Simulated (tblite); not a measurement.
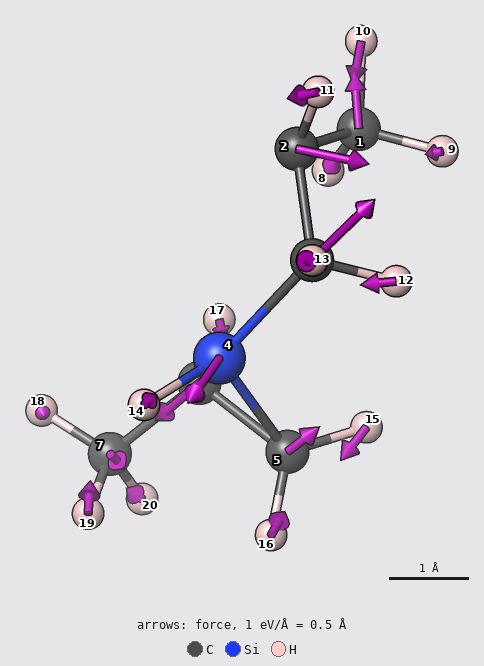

Starting geometry of C$_{6}$H$_{13}$Si (multiplicity 2) with the computed forces as purple arrows. Style: ball-and-stick. Shown from a free direction.

Theory: GFN2-xTB geometry optimisation, gas phase (tblite). 

Is this structure relaxed? If not, where do the atoms go?

It isn't relaxed: the largest force vector, on a C atom, is 2.62 eV/Å. The final displacements have little in common with the starting forces (cosine between the two patterns 0.18). The energy falls by 99.4 kJ/mol in 194 geometry steps. The atom that moves furthest after the best rigid fit is an H atom (1.71 Å). Largest moves by element: H 1.71 Å, C 0.71 Å, Si 0.32 Å. Near-neighbour distances that change, for instance: C–Si 1.833 → 1.921 Å, C–Si 1.822 → 1.889 Å, C–C 1.511 → 1.465 Å, C–H 1.130 → 1.090 Å. Among the angles between lasting bonds that change: C–Si–C 110.8° → 121.6°, C–C–C 111.2° → 122.0°, H–C–H 120.2° → 111.2°. Among other motions, torsion angles change about C–Si by about 40°. Cost: 2.1 s on 1 thread of Intel(R) Xeon(R) Processor @ 2.70GHz, with other jobs on the host.
